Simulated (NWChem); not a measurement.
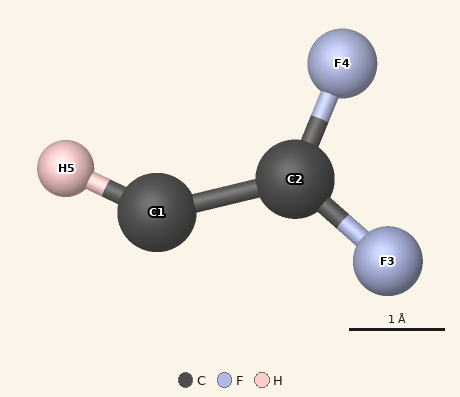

The structure (ball-and-stick view, seen on its broad side; atoms are numbered from 1 in the order of the input). Bond lengths as drawn: C–C 1.50 Å, C–F 1.31 to 1.32 Å and C–H 1.07 Å.

**Run report: C₂HF₂, single-point calculation**

System: C₂HF₂, multiplicity 2, SMILES [CH]=C(F)F.
Method: SVWN5/aug-cc-pVDZ, UKS (NWChem 7.3.0).

A bond length was changed on purpose from its optimised value.

**Output**
```
Total energy (eV): -7466.974475
```

This output came from the following input.

**Input**
```python
from ase.io import read
from ase.calculators.nwchem import NWChem

mol = read('c2hf2.xyz')

calc = NWChem(
    label='c2hf2',
    theory='dft',
    memory='2200 mb',
    basis='aug-cc-pVDZ',
    basispar='spherical bse',
    dft={'xc': 'slater vwn_5', 'mult': '2', 'grid': 'fine', 'convergence': 'energy 1e-08', 'iterations': '100', 'mulliken': None},
    task='energy',
)
mol.calc = calc

print("Total energy (eV):", round(mol.get_potential_energy(), 6))
```

**File c2hf2.xyz**
```
5
C2HF2
C     -0.056970     1.104523    -0.035825
C      0.163600    -0.366100     0.124600
F      1.043800    -0.911700     0.932500
F     -0.492600    -1.313200    -0.520300
H     -0.665370     1.796323    -0.584325
```

**File c2hf2.nwi**
```
title "c2hf2"

permanent_dir c2hf2

scratch_dir c2hf2

start c2hf2

geometry units angstrom nocenter noautosym noautoz
  C  -5.6970000000000000e-02 1.1045229999999999e+00 -3.5825000000000003e-02
  C  1.6360000000000000e-01 -3.6609999999999998e-01 1.2460000000000000e-01
  F  1.0438000000000001e+00 -9.1169999999999995e-01 9.3250000000000000e-01
  F  -4.9259999999999998e-01 -1.3131999999999999e+00 -5.2029999999999998e-01
  H  -6.6537000000000002e-01 1.7963229999999999e+00 -5.8432499999999998e-01
end

memory 2200 mb

basis spherical bse noprint
   * library aug-cc-pVDZ
end

dft
  xc slater vwn_5
  mult 2
  grid fine
  convergence energy 1e-08
  iterations 100
  mulliken
end

task dft energy
```

Command:
```bash
export ASE_NWCHEM_COMMAND="nwchem PREFIX.nwi > PREFIX.nwo"
python run.py
```

**Results in brief**

```tsv
quantity	value
outcome	converged
total energy	−274.406253 hartree
basis functions	101
⟨S²⟩	0.766
dipole moment	0.91 D
hardware	1 thread of Intel Xeon (Granite Rapids), 12 GiB of memory available, shared host
wall time	18 s
peak memory	0.12 GiB
```
